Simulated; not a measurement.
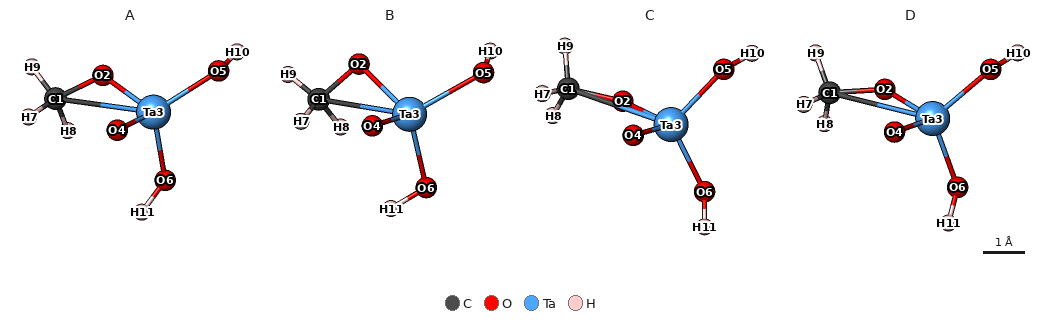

4 geometries from one relaxation of CH₅O₄Ta (coarse preliminary run), in shuffled order. A ball-and-stick model, seen at a tilt.

The start comes from a force field.

Level of theory: RKS PBE-D4/def2-SVP. Set-up: force threshold 0.03 eV/Å; at most 200 steps.

Question: Order the frames from highest to lowest energy.

Answer: B, A, D, C. They are steps 0, 3, 7, 15, at +293.8 kJ/mol, +27.3 kJ/mol, +3.86 kJ/mol relative to the last. Over 14 accepted moves (15 points after the start) the energy falls by 293.8 kJ/mol. The largest force component goes from 5.2 to 0.03 eV/Å. The line search rejected the trial step at point 11 of the run, counted from 0. H11 moves most after the best rigid fit: 1.55 Å. Largest moves by element: H 1.55 Å, O 0.97 Å, C 0.38 Å, Ta 0.29 Å. Some distances before and after: C1–Ta3 2.827 → 3.155 Å, Ta3–O4 1.979 → 1.745 Å, O2–Ta3 2.140 → 1.909 Å, Ta3–O5 2.140 → 1.933 Å. Bond angles that change, for instance: C1–O2–Ta3 104.0° → 143.6°, Ta3–O5–H10 102.6° → 129.9°, Ta3–O6–H11 104.3° → 129.8°. Among other motions, groups turn about Ta3–O6 by about 50°, Ta3–O5 by about 35°. The run took 29 s on 4 threads of Arm Neoverse V2, on a shared host.
